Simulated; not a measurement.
# States layer by layer in Mg/Ag(100)

The density of states of Mg/Ag(100), projected onto the atoms of each layer (PBE, 5 × 5 k-points in the plane). Symbols along the top name the layers, the dashed line is the Fermi level. The brightest or darkest 1 % of values share one colour.

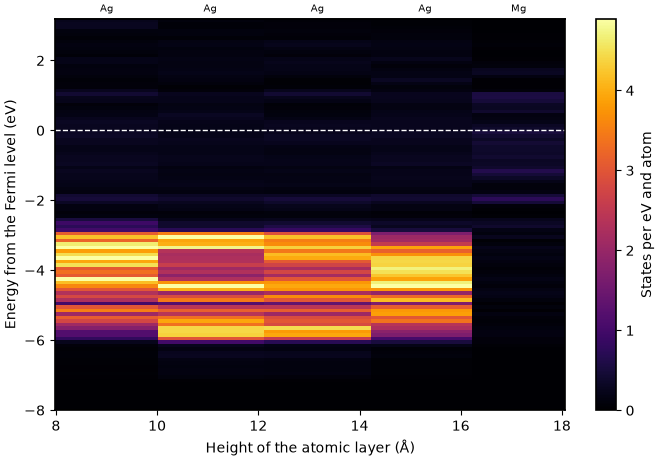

The filled Mg states in this window gather around −0.9 eV: 41 % of them lie within 0.75 eV of it. Within 1 eV of the Fermi level the Mg layer at 17.1 Å (one atom a cell, where full layers have four) has the most states, 0.36 per eV and atom, and the Ag layer at 13.2 Å the fewest, 0.20. There is one Mg atom to 33.5 Å² of surface. Mg sits on the upper face alone, in hollows; whether it would rather sit elsewhere isn't told here. The lower face is bare. Only some of the empty bands were computed, so the map stops below the last of them and may lack states near its top.

Cost of the run (relaxation of atoms and DOS, PBE, MgAg16, 17 atoms, k-mesh 5×5×1, cutoff 420 eV): 3.3 min of wall time on 4 threads of Intel Xeon Platinum 8175M at 2.50GHz (Skylake/Cascade Lake), shared host.
